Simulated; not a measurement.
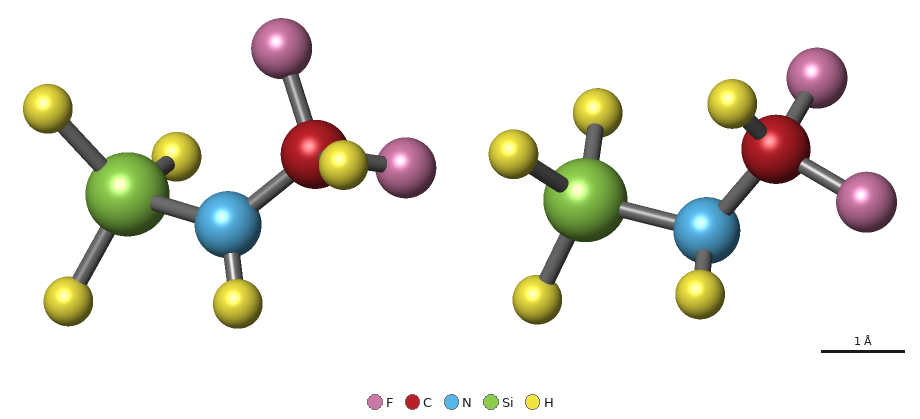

Two geometries of CH5F2NSi, drawn at one scale. One is the start of a relaxation, the other its converged end. A ball-and-stick model, seen at a tilt.

Theory: RKS PBE0-D4/def2-SVP. (no spin polarisation; force threshold 0.02 eV/Å; at most 50 steps)

### Which geometry has the lower energy?

The left one is the relaxed one. The run was meant to prepare an end point of a later path (hydrogen shift) calculation, from a guessed geometry; whether the relaxed structure still is that end point isn't judged here. The atom that moves furthest after the best rigid fit is an F atom (1.28 Å). By element the largest moves are F 1.28 Å, H 1.19 Å, N 0.57 Å, C 0.14 Å, Si 0.11 Å. Near-neighbour distances that change, for instance: N–Si 1.632 → 1.757 Å, C–N 1.485 → 1.396 Å, H–Si 1.447 → 1.491 Å, C–F 1.324 → 1.352 Å. Among the angles between lasting bonds that change: C–N–H 102.1° → 114.4°, Si–N–H 110.3° → 119.2°, F–C–H 111.3° → 106.7°. The energy falls by 64.6 kJ/mol in 20 accepted moves (25 points after the start). Largest force component: 4.3 eV/Å at the start, 0.0081 eV/Å at the end. The line search rejected the trial steps at points 3, 7, 10, 14, 20 of the run, counted from 0.

Timing: the PBE0-D4/def2-SVP relaxation behind this (10 atoms in its input) took 47 s of wall time on 2 threads of Intel Xeon Platinum 8488C (Sapphire Rapids), with a peak memory of 0.22 GiB. Launch command: `dft run input.yaml --threads 2 --pin off --max-ram 3072MiB --backend cpu --events-out ev --progress --plain --runs-dir out`. The host was shared with other jobs. The program was a development build.
